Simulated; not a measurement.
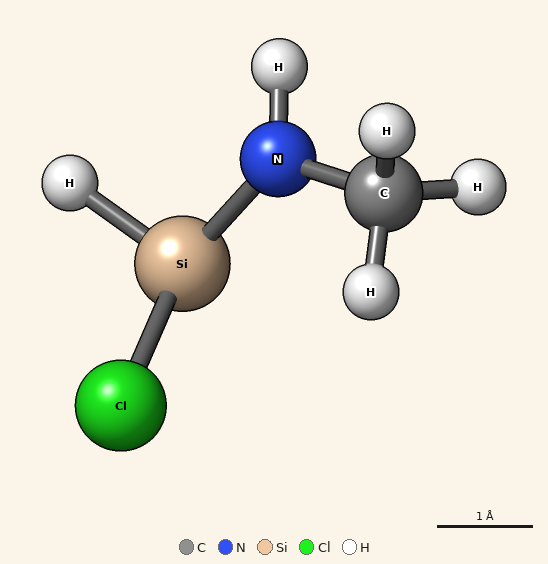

CH5ClNSi (multiplicity 2), before the relaxation. A ball-and-stick model, seen at a tilt.

The start comes from PBE-D4/def2-SVP.

Computed with UKS PBE0-D4/def2-TZVP.

Input
```yaml
crystal:
  periodic: [false, false, false]
  atoms:
    - {symbol: C, position_ang: [0.270098, 0.757069, -0.946733]}
    - {symbol: N, position_ang: [0.465397, -0.359403, -0.039687]}
    - {symbol: Si, position_ang: [-0.237237, -0.535845, 1.548541]}
    - {symbol: Cl, position_ang: [-2.309694, -0.185078, 1.355194]}
    - {symbol: H, position_ang: [0.206052, 0.407903, -2.000515]}
    - {symbol: H, position_ang: [-0.690688, 1.257259, -0.710927]}
    - {symbol: H, position_ang: [1.077610, 1.523759, -0.891833]}
    - {symbol: H, position_ang: [1.304824, -0.916847, -0.229026]}
    - {symbol: H, position_ang: [0.002137, -1.995017, 1.897887]}
basis:
  gaussian: {orbitals: def2-TZVP}
magnetization: {spin_polarized: true, initial_magnetization: 1}
hamiltonian: {xc: pbe0, dispersion: d4}
relax: {f_tol: 0.005, max_steps: 150}
```

Command:
```bash
dft run in.yaml --threads 4 --pin off --events-out ev --progress --plain --max-ram 10444MiB
```

Q: Where does the relaxation end?

A: The atom that moves furthest after the best rigid fit is Cl4 (0.12 Å). By element the largest moves are Cl 0.12 Å, H 0.10 Å, Si 0.06 Å, N 0.02 Å, C 0.02 Å. Near-neighbour distances that change, for instance: N2–Si3 1.746 → 1.706 Å, Si3–Cl4 2.111 → 2.075 Å, Si3–H9 1.519 → 1.494 Å, C1–H7 1.115 → 1.096 Å. Among the angles between lasting bonds that change: N2–Si3–Cl4 107.2° → 109.4°. Over 11 accepted moves (12 points after the start) the energy falls by 5.84 kJ/mol. Largest force component: 0.9 eV/Å at the start, 0.0033 eV/Å at the end. The line search rejected the trial step at point 5 of the run, counted from 0.

Final geometry:

```xyz
9

C     0.2826    0.7685   -0.9413
N     0.4521   -0.3461   -0.0357
Si   -0.2671   -0.5191    1.5019
Cl   -2.3235   -0.3007    1.3297
H     0.1651    0.4192   -1.9712
H    -0.6244    1.3162   -0.6793
H     1.1221    1.4718   -0.9089
H     1.2375   -0.9421   -0.2485
H     0.0440   -1.9139    1.9362
```

After the run, drawn alike:

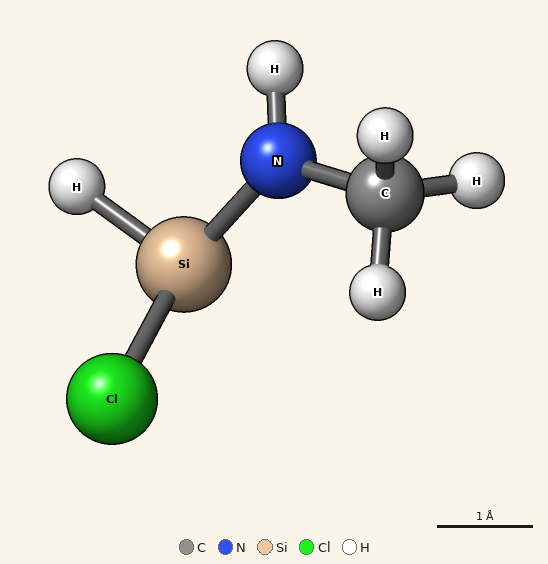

The PBE0-D4/def2-TZVP relaxation behind this (9 atoms in its input) needed 40 s (wall time) on 4 threads of Arm Neoverse V2. The host was shared, and the program was a development build.
